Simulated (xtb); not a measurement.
# One shape, several levels: [CHN2S2]+ (SMILES [cH+]1snns1)

Aim: a comparison of 3 runs (GFN2-xTB, GFN0-xTB, GFN1-xTB) of [CHN2S2]+. 

The results are computed with xtb 6.7.1.

3 further runs of the same task are left out: 3 set aside as unsound or not needed.

### Step 1. Starting point

[CHN2S2]+: 6 atoms, total charge +1, spin state singlet. SMILES: `[cH+]1snns1`. The coordinates come from a GFN2-xTB relaxation.

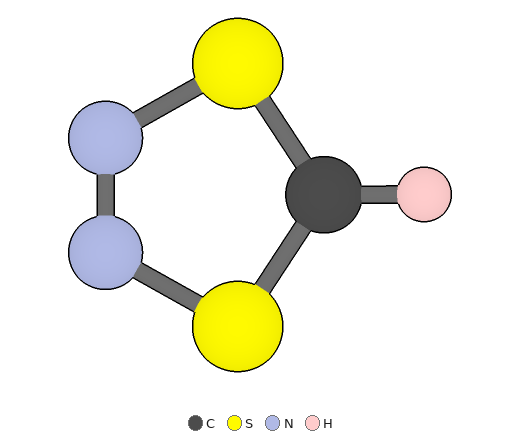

The structure, seen from a chosen angle (carbon dark grey, sulfur yellow, nitrogen light blue, hydrogen pink).

### Step 2. Energy and forces at GFN2-xTB (run 1)

Contents of xtb.inp:

```
$chrg 1
$spin 0
$end
```

Contents of coord:

```
$coord
     -1.032451868189      1.266437756940      0.549721329654  c
     -0.550911857112     -1.434396614897      2.184504502806  s
      1.378271748996     -2.608936990397      0.088080134669  n
      1.871036733253     -1.378498516131     -1.819409415528  n
      0.584567879392      1.394334421055     -2.202060058504  s
     -2.250512636339      2.761059943429      1.199163506904  h
$end
```

Run with:

```console
$ xtb coord --json -I xtb.inp --grad --parallel 1 > xtb.out
```

Output:

```text
* xtb version 6.7.1
[...]
          :  # basis functions                  33          :
[...]
          :  # electrons                        26          :
[...]
          :  Hamiltonian                  GFN2-xTB          :
[...]
          :  net charge                          1          :
          :  unpaired electrons                  0          :
[...]
   *** convergence criteria satisfied after 10 iterations ***
[...]
         ::                     SUMMARY                     ::
         :::::::::::::::::::::::::::::::::::::::::::::::::::::
         :: total energy             -14.467030038587 Eh    ::
         :: gradient norm              0.000548817397 Eh/a0 ::
         :: HOMO-LUMO gap              2.261670417577 eV    ::
         ::.................................................::
         :: SCC energy               -14.573849350648 Eh    ::
         :: -> isotropic ES            0.114159199755 Eh    ::
         :: -> anisotropic ES          0.006516890049 Eh    ::
         :: -> anisotropic XC          0.010455907681 Eh    ::
         :: -> dispersion             -0.005017825228 Eh    ::
         :: repulsion energy           0.106819312061 Eh    ::
         :: add. restraining           0.000000000000 Eh    ::
         :: total charge               1.000000000000 e     ::
         :::::::::::::::::::::::::::::::::::::::::::::::::::::
[...]
        13        2.0000           -0.6157109             -16.7543 (HOMO)
        14                         -0.5325960             -14.4927 (LUMO)
[...]
          | TOTAL ENERGY              -14.467030038587 Eh   |
          | GRADIENT NORM               0.000548817397 Eh/α |
          | HOMO-LUMO GAP               2.261670417577 eV   |
           -------------------------------------------------
[...]
```

Standard error:

```text
normal termination of xtb
```

It took 0.047 s on 1 thread of Intel Xeon Platinum 8259CL at 2.50GHz (Skylake/Cascade Lake), shared host.

### Step 3. Energy and forces at GFN0-xTB (run 2)

Contents of .CHRG:

```
1
```

Contents of .UHF:

```
0
```

coord is that of step 2.

Run with:

```console
$ xtb coord --grad --gfn 0 > xtb.out
```

Output:

```text
* xtb version 6.7.1
[...]
          :  # basis functions                  34          :
[...]
          :  # electrons                        26          :
[...]
 Zeroth order Hamiltonian       ...        0 min,  0.000 sec ( 12.425%)
[...]
         ::                     SUMMARY                     ::
         :::::::::::::::::::::::::::::::::::::::::::::::::::::
         :: total energy             -13.162598174650 Eh    ::
         :: gradient norm              0.062667547390 Eh/a0 ::
         :: HOMO-LUMO gap              3.016768623173 eV    ::
         ::.................................................::
         :: H0 energy                -14.660026912296 Eh    ::
         :: repulsion energy           0.104160649254 Eh    ::
         :: electrostat energy         1.395152842935 Eh    ::
         :: -> Gsolv                   0.000000000000 Eh    ::
         ::    -> Gsasa                0.000000000000 Eh    ::
         ::    -> Gshift               0.000000000000 Eh    ::
         :: dispersion energy         -0.001884748192 Eh    ::
         :: short-range corr.         -0.000000006350 Eh    ::
         :: add. restraining           0.000000000000 Eh    ::
         :: total charge               1.000000000000 e     ::
         :::::::::::::::::::::::::::::::::::::::::::::::::::::
[...]
        13        2.0000           -0.4135315             -11.2528 (HOMO)
        14                         -0.3026673              -8.2360 (LUMO)
[...]
          | TOTAL ENERGY              -13.162598174650 Eh   |
          | GRADIENT NORM               0.062667547390 Eh/α |
          | HOMO-LUMO GAP               3.016768623173 eV   |
           -------------------------------------------------
[...]
```

Standard error:

```text
normal termination of xtb
```

It took 0.043 s on 1 thread of Intel Xeon Platinum 8259CL at 2.50GHz (Skylake/Cascade Lake), shared host.

### Step 4. Energy and forces at GFN1-xTB (run 3)

Contents of start.xyz:

```xyz
6

C     -0.54635     0.67017     0.29090
S     -0.29153    -0.75905     1.15599
N      0.72935    -1.38059     0.04661
N      0.99011    -0.72947    -0.96279
S      0.30934     0.73785    -1.16528
H     -1.19092     1.46109     0.63457
```

Run with:

```console
$ xtb start.xyz -c 1 --json --grad --gfn 1 > run.log 2> xtb.err
```

Output:

```text
* xtb version 6.7.1
[...]
          :  # basis functions                  34          :
[...]
          :  # electrons                        26          :
[...]
          :  Hamiltonian                  GFN1-xTB          :
[...]
          :  net charge                          1          :
          :  unpaired electrons                  0          :
[...]
   *** convergence criteria satisfied after 10 iterations ***
[...]
         ::                     SUMMARY                     ::
         :::::::::::::::::::::::::::::::::::::::::::::::::::::
         :: total energy             -15.836638247944 Eh    ::
         :: gradient norm              0.052340107256 Eh/a0 ::
         :: HOMO-LUMO gap              2.529592133172 eV    ::
         ::.................................................::
         :: SCC energy               -15.938541044121 Eh    ::
         :: -> electrostatic           0.147231972819 Eh    ::
         :: repulsion energy           0.104623103114 Eh    ::
         :: dispersion energy         -0.002720306937 Eh    ::
         :: halogen bond corr.         0.000000000000 Eh    ::
         :: add. restraining           0.000000000000 Eh    ::
         :: total charge               1.000000000000 e     ::
         :::::::::::::::::::::::::::::::::::::::::::::::::::::
[...]
        13        2.0000           -0.7025350             -19.1170 (HOMO)
        14                         -0.6095742             -16.5874 (LUMO)
[...]
          | TOTAL ENERGY              -15.836638247944 Eh   |
          | GRADIENT NORM               0.052340107256 Eh/α |
          | HOMO-LUMO GAP               2.529592133172 eV   |
           -------------------------------------------------
[...]
```

Standard error:

```text
normal termination of xtb
```

Wall time 0.047 s (1 thread of Intel Xeon Platinum 8259CL at 2.50GHz (Skylake/Cascade Lake), shared host).

### Step 5. Overview of the runs

```tsv
run	level	energy (Eh)	HOMO energy (eV)	LUMO energy (eV)	HOMO–LUMO gap (eV)	wall time
1	GFN2-xTB	-14.467030	-16.75	-14.49	2.26	0.047 s
2	GFN0-xTB	-13.162598	-11.25	-8.24	3.02	0.043 s
3	GFN1-xTB	-15.836638	-19.12	-16.59	2.53	0.047 s
```

### Step 6. What came out

| quantity | value |
| --- | --- |
| run 3: total energy | -15.83664 Eh |
| run 3: HOMO energy | -19.12 eV |
| run 3: LUMO energy | -16.59 eV |
| run 3: HOMO–LUMO gap | 2.53 eV |
| run 3: dispersion energy | -7.14 kJ/mol |
| run 3: largest force on an atom | 1.452 eV/Å |

The HOMO–LUMO gap runs from 2.26 eV (GFN2-xTB) to 3.02 eV (GFN0-xTB). Force-field and semi-empirical energies have zeros of their own, so their totals don't compare. All runs together took 0.14 s, the longest 0.047 s.
